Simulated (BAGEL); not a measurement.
**K2H2S2 ((KSH)2 ring): HF/STO-3G (density fitting with qzvpp-jkfit)**

Aim: the electronic atomisation energy of K2H2S2 ((KSH)2 ring) at HF/STO-3G (density fitting with qzvpp-jkfit), from 4 runs. 

The calculation is run with BAGEL 1.2.2.

16 further runs of the same task are left out: 16 set aside as unsound or not needed.

## 1. The system as given

K2H2S2 has 6 atoms, charge 0, and is taken as a singlet. The shape comes from GFN2-xTB, which is rough for such elements, and wasn't checked as a minimum.

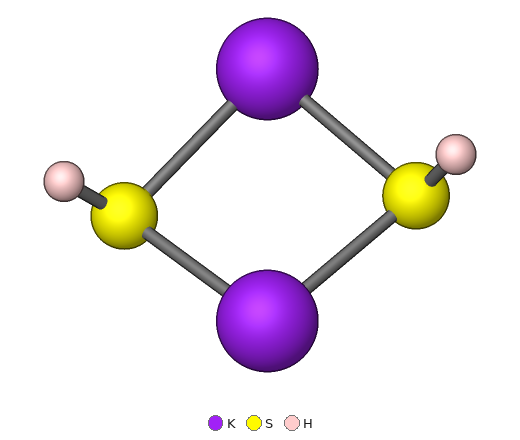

The structure, seen from a chosen angle (potassium purple, sulfur yellow, hydrogen pink).

## 2. The energy at HF/STO-3G (density fitting with qzvpp-jkfit)

Input file hf.json:

```json
{ "bagel": [

{
  "title": "molecule",
  "basis": "sto-3g",
  "df_basis": "qzvpp-jkfit",
  "angstrom": true,
  "geometry": [
    { "atom": "K", "xyz": [       0.930940,      -1.589830,       1.068310 ] },
    { "atom": "S", "xyz": [      -1.954730,      -0.871920,       0.477260 ] },
    { "atom": "K", "xyz": [      -0.970830,       1.379220,      -1.305140 ] },
    { "atom": "S", "xyz": [       1.839570,       0.246350,      -1.167620 ] },
    { "atom": "H", "xyz": [      -2.472070,      -0.331820,       1.567490 ] },
    { "atom": "H", "xyz": [       2.627110,       1.168000,      -0.640300 ] }
  ]
},

{ "title": "hf" },

{ "title": "print", "file": "orbitals.molden", "orbitals": true }

]}
```

On the command line:

```
$ BAGEL_NUM_THREADS=1 BAGEL hf.json > hf.out
```

Standard output:

```text
* using 1 threads per process

  ===============================================================
  ===============================================================

  *** Geometry ***

  { "atom" : "K", "xyz" : [      1.759222,     -3.004343,      2.018813 ] },
  { "atom" : "S", "xyz" : [     -3.693904,     -1.647690,      0.901891 ] },
  { "atom" : "K", "xyz" : [     -1.834603,      2.606348,     -2.466357 ] },
  { "atom" : "S", "xyz" : [      3.476283,      0.465534,     -2.206482 ] },
  { "atom" : "H", "xyz" : [     -4.671535,     -0.627049,      2.962127 ] },
  { "atom" : "H", "xyz" : [      4.964518,      2.207200,     -1.209992 ] },

  Number of auxiliary basis functions:      612

  Since a DF basis is specified, we compute 2- and 3-index integrals:
    o Being stored without compression. Storage requirement is 0.010 GB

  Number of basis functions:       46
  Number of electrons      :       72

    * METHOD: MOLECULE                             0.24

  *** RHF ***

  === Nuclear Repulsion ===
   315.8860428270

      * DIIS with orbital gradients will be used.

  === RHF iteration (sto-3g) ===
      0      -1973.70731592          0.00805908           0.05
      1      -1973.77615520          0.00149745           0.04
      2      -1973.77889109          0.00027829           0.04
      3      -1973.77902647          0.00005673           0.05
      4      -1973.77903457          0.00000982           0.05
      5      -1973.77903487          0.00000281           0.04
      6      -1973.77903490          0.00000049           0.04
      7      -1973.77903490          0.00000006           0.05
      8      -1973.77903490          0.00000001           0.05
      9      -1973.77903490          0.00000000           0.04
    * SCF iteration converged.

    * Permanent dipole moment:
           (   -0.106502,    -0.590817,    -0.643965) a.u.

    * METHOD: HF                                   0.55

    * METHOD: PRINT                                0.00

  ===============================================================
```

Run time: 1 s. Hardware: 1 thread of AMD EPYC 9R45 (Zen 5), shared host; peak memory 0.1 GiB.

## 3. The H atom, same level

Input file hf.json:

```json
{ "bagel": [

{
  "title": "molecule",
  "basis": "sto-3g",
  "df_basis": "qzvpp-jkfit",
  "angstrom": true,
  "geometry": [
    { "atom": "H", "xyz": [    0.000000,    0.000000,    0.000000 ] }
  ]
},
{ "title": "uhf", "nopen": 1 },
{ "title": "print", "file": "orbitals.molden", "orbitals": true }

]}
```

Run the same way, it converges to -0.46658 Eh (log not shown).

## 4. The K atom, same level

Input file input.json:

```json
{ "bagel" : [

{
  "title" : "molecule",
  "basis" : "sto-3g",
  "df_basis" : "qzvpp-jkfit",
  "angstrom" : true,
  "geometry" : [
    { "atom" : "K", "xyz" : [       0.000000,       0.000000,       0.000000 ] }
  ]
},

{
  "title" : "uhf",
  "nopen" : 1
},

{
  "title" : "print",
  "file" : "orbitals.molden",
  "orbitals" : true
}

]}
```

Run the same way, it converges to -593.07757 Eh (log not shown).

## 5. The S atom at the same level

Input file hf.json:

```json
{ "bagel": [

{
  "title": "molecule",
  "basis": "sto-3g",
  "df_basis": "qzvpp-jkfit",
  "angstrom": "true",
  "geometry": [
    { "atom": "S", "xyz": [    0.000000,    0.000000,    0.000000 ] }
  ]
},
{ "title": "uhf", "nopen": 2 },
{ "title": "print", "file": "orbitals.molden", "orbitals": "true" }

]}
```

Run the same way, it converges to -393.13041 Eh (log not shown).

## 6. Summary of results

Level: HF/STO-3G (density fitting with qzvpp-jkfit).

```
                     quantity           value
       molecule: total energy  -1973.77903 Eh
      molecule: dipole moment          2.24 D
        molecule: HOMO energy        -3.70 eV
        molecule: LUMO energy         5.35 eV
      molecule: HOMO–LUMO gap         9.05 eV
         H atom: total energy     -0.46658 Eh
        H atom: dipole moment          0.00 D
                 H atom: ⟨S²⟩           0.750
         K atom: total energy   -593.07757 Eh
        K atom: dipole moment          0.00 D
                 K atom: ⟨S²⟩           0.751
         S atom: total energy   -393.13041 Eh
        S atom: dipole moment          0.00 D
                 S atom: ⟨S²⟩           2.000
electronic atomisation energy       11.698 eV
```

**Reading.** Taking the molecule apart into free atoms costs 11.70 eV (270 kcal/mol), before zero-point energy and without spin-orbit coupling. Hartree–Fock lacks the correlation of the bonding pairs, which as a rule makes this value much too low; in minimal bases other errors can mask that. In a minimal basis such a difference can be off by several eV, whatever the method.
